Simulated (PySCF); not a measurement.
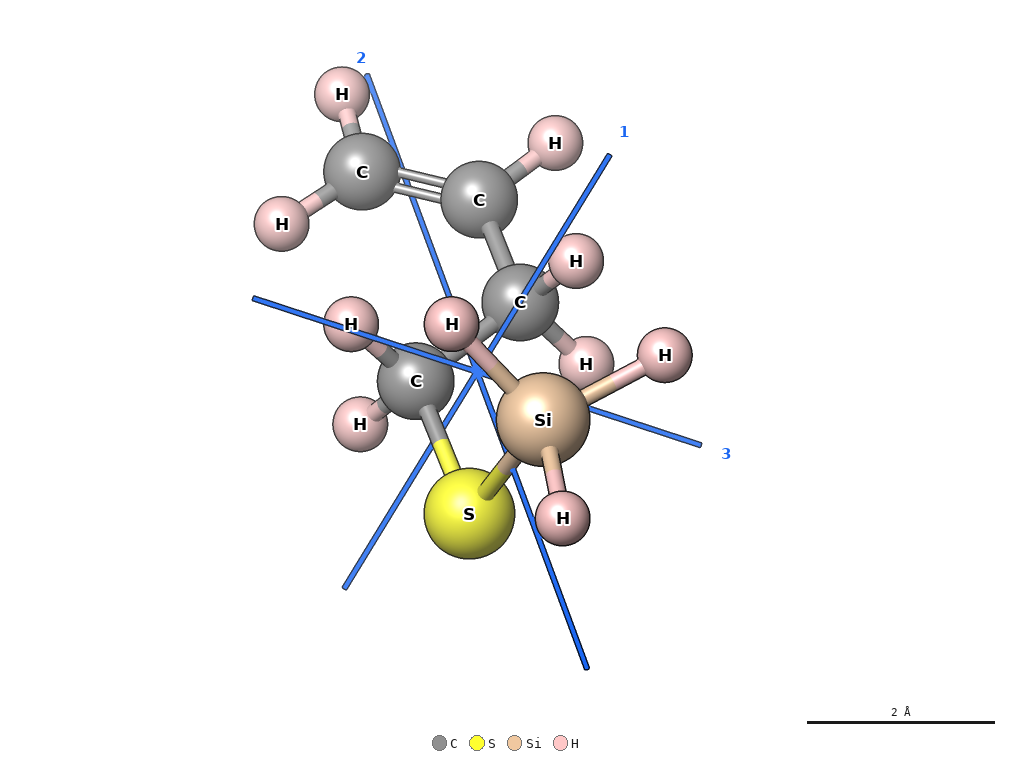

The three principal axes of inertia are drawn and numbered. Depth is shown by fading: the farther an atom, the more it takes the colour of the background. The computed structure is the end point of a PBE0-D3(BJ)/def2-SVP optimisation. No frequency run is at hand to confirm it as a minimum. Masses are those of the most abundant isotopes; constants are for the rigid equilibrium geometry.

> Which line is the a axis (least moment of inertia), which b and which c?

a is line 2, b is line 1, c is line 3; the moments are 103, 510, 559 u Å².

> What kind of rotor is it, and what are its rotational constants in cm⁻¹?

An asymmetric top (C1): A = 0.164, B = 0.0330, C = 0.0301 cm⁻¹. Ray's parameter κ is −0.96, close to the prolate limit.

Time and hardware: the PBE0-D3(BJ)/def2-SVP geometry optimisation behind this (16 atoms in its input) needed 40 s on one thread (processor not recorded).
